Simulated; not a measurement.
## Single-point calculation of WS₂

WS₂ (slab, 3 atoms in the cell), set up with DFT, PBEsol, dispersion d2, plane waves, PAW.

The geometry comes from this level: r2SCAN.

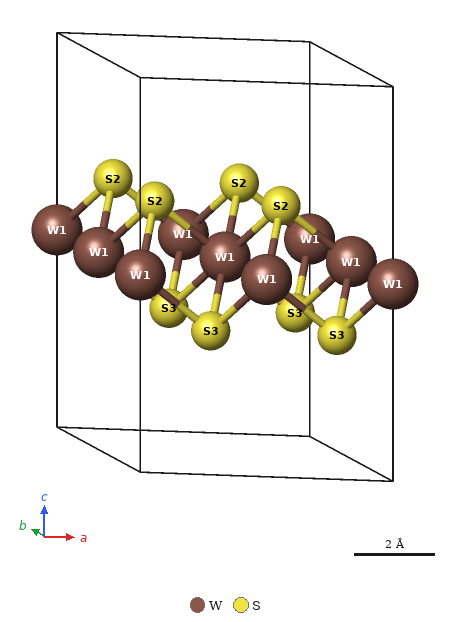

Fig. 1: The structure (ball-and-stick view of the 2 × 2 repeat of the cell, with the vacuum cut short, seen slightly off an axis; atoms are numbered from 1 in the order of the input). An atom can appear more than once, as a periodic image. Near neighbours in the periodic cell (some may lie outside the picture): W has 6 S at 2.42 Å; S has 3 W at 2.42 Å.

## Outcome

```json
{"quantity": "outcome", "value": "refused by the program"}
{"quantity": "hardware", "value": "4 threads of Arm Neoverse V1, 112 GiB of memory available, shared host"}
```

## What went wrong

Some settings of this run were drawn to be unusual or wrong. The program refused the input: “YAML parse error: error: line 15 column 15: hamiltonian.dispersion: `d2` is not `none`, `rvv10`, `d3bj`, `d3bjatm`, `d4` or a map `{method: …, s8: …, a1: …, a2_bohr: …}` (numbers without units, a2 in bohr) or `{method: …, functional: …}` --> <input>:15:15 | 13 | hamiltonian: 14 | xc: pbesol 15 | dispersion: d2 | ^ …”

## The input
```yaml
crystal:
  lattice:
    - [3.2318841505, 0.0, 0.0]
    - [-1.6159420752, 2.7988937764, 0.0]
    - [0.0, 0.0, 30.3448279144]
  atoms:
    - { symbol: W, position: [0.0, 0.0, 0.2965909059] }
    - { symbol: S, position: [0.3333333333, 0.6666666667, 0.3474124203] }
    - { symbol: S, position: [0.6666666667, 0.3333333333, 0.2457693915] }
  periodic: [true, true, false]
kpoints:
  mp_grid: { grid: [6, 6, 1] }
hamiltonian:
  xc: pbesol
  dispersion: d2
scf:
  occupations: { method: fermi_dirac, width: 0.02 }
  n_extra_bands: 4
output:
  forces: true
  stress: true
  eigenvalues: true
```

Command:
```bash
dft run input.yaml --threads 4 --pin off --max-ram 4608MiB --backend cpu --events-out ev --progress --plain --runs-dir out
```

## Output
```
Error: YAML parse error: error: line 15 column 15: hamiltonian.dispersion: `d2` is not `none`, `rvv10`, `d3bj`, `d3bjatm`, `d4` or a map `{method: …, s8: …, a1: …, a2_bohr: …}` (numbers without units, a2 in bohr) or `{method: …, functional: …}`
  --> <input>:15:15
   |
13 | hamiltonian:
14 |   xc: pbesol
15 |   dispersion: d2
   |               ^ hamiltonian.dispersion: `d2` is not `none`, `rvv10`, `d3bj`, `d3bjatm`, `d4` or a map `{method: …, s8: …, a1: …, a2_bohr: …}` (numbers without units, a2 in bohr) or `{method: …, functional: …}`
16 | scf:
17 |   occupations: { method: fermi_dirac, width: 0.02 }
   |
```

The run behind this (3 atoms in its input) lasted 0.03 s of wall time on 4 threads of Arm Neoverse V1. The machine was shared, and the program was a development build.
